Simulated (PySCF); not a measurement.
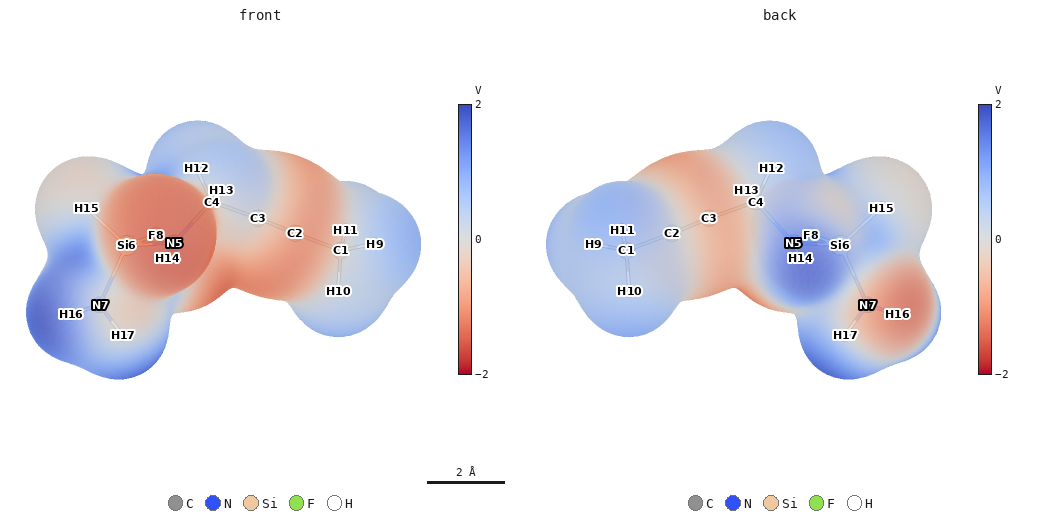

Figure 1: C₄H₉FN₂Si. The electrostatic potential painted on the density surface at 0.002 e/bohr³, seen from the front and from behind; the colour scale runs from red (negative) to blue (positive).

Geometry: GFN2-xTB.

Method: PBE0/pcSseg-1, SCF density, gas phase, non-relativistic in PySCF.

```yaml
atoms:
  - { symbol: C, position_ang: [1.7837, -3.4150, -0.1066] }
  - { symbol: C, position_ang: [1.4052, -2.0258, -0.2527] }
  - { symbol: C, position_ang: [1.1214, -0.8679, -0.3776] }
  - { symbol: C, position_ang: [0.7140, 0.5184, -0.5291] }
  - { symbol: N, position_ang: [-0.6070, 0.7407, 0.0288] }
  - { symbol: Si, position_ang: [-1.1557, 2.2680, 0.5603] }
  - { symbol: N, position_ang: [-2.6378, 1.9714, 1.3661] }
  - { symbol: F, position_ang: [0.0508, 2.8251, 1.4884] }
  - { symbol: H, position_ang: [2.7452, -3.4884, 0.4013] }
  - { symbol: H, position_ang: [1.0331, -3.9434, 0.4808] }
  - { symbol: H, position_ang: [1.8644, -3.8874, -1.0858] }
  - { symbol: H, position_ang: [0.7523, 0.7817, -1.5989] }
  - { symbol: H, position_ang: [1.4167, 1.1636, 0.0045] }
  - { symbol: H, position_ang: [-1.2861, 0.0945, -0.3425] }
  - { symbol: H, position_ang: [-1.3593, 3.3506, -0.3914] }
  - { symbol: H, position_ang: [-3.1324, 2.7537, 1.7577] }
  - { symbol: H, position_ang: [-2.7152, 1.1721, 1.9732] }
```

Describe the electrostatic potential map.

Answer. The most negative region (about −1.3 V, or −30 kcal/mol for a unit charge) lies over N5 and F8, the most positive (about +1.7 V, or +39 kcal/mol for a unit charge) over H16 and H17.

Timing: the PBE0/pcSseg-1 NMR shielding run behind this (17 atoms in its input) took 68 s of wall time on one thread of Arm Neoverse N1, with a peak memory of 0.84 GiB. The host was shared with other jobs, which can slow a run.
